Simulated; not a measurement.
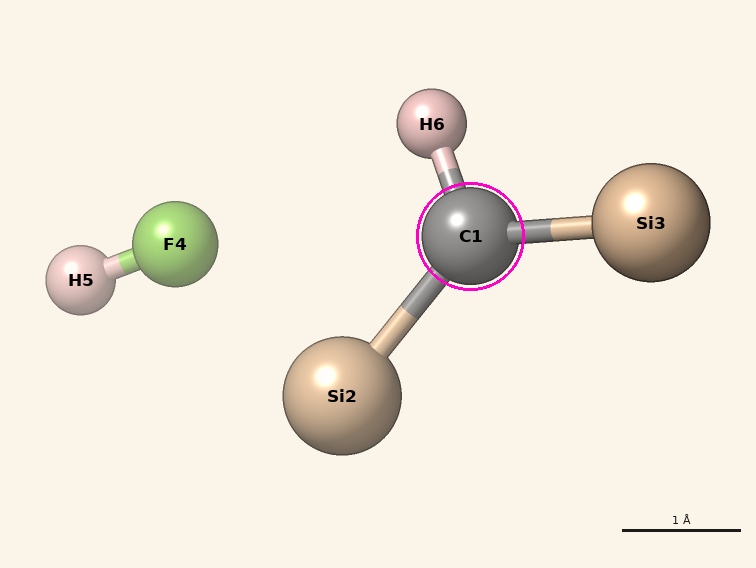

Orthographic view. Depth is shown by fading: the farther an atom, the more it takes the colour of the background. State: charge +1, singlet. The computed structure is the end point of a PBE0-D4/def2-TZVP optimisation. No frequency run is at hand to confirm it as a minimum.

Q: Which atoms are bonded to the circled atom?

A: The circled atom is C1; it is bonded to Si2, Si3, H6.

Q: Which atom is nearest the viewer?

A: Si3, 1.3 Å in front of the mean position.

Q: Which two atoms are farthest apart in space?

A: Si3 and H5, 5.49 Å.

The PBE0-D4/def2-TZVP run behind this (6 atoms in its input) needed 19 s of wall time on 2 threads of Arm Neoverse V2. The host was shared with other jobs. The program was a development build.
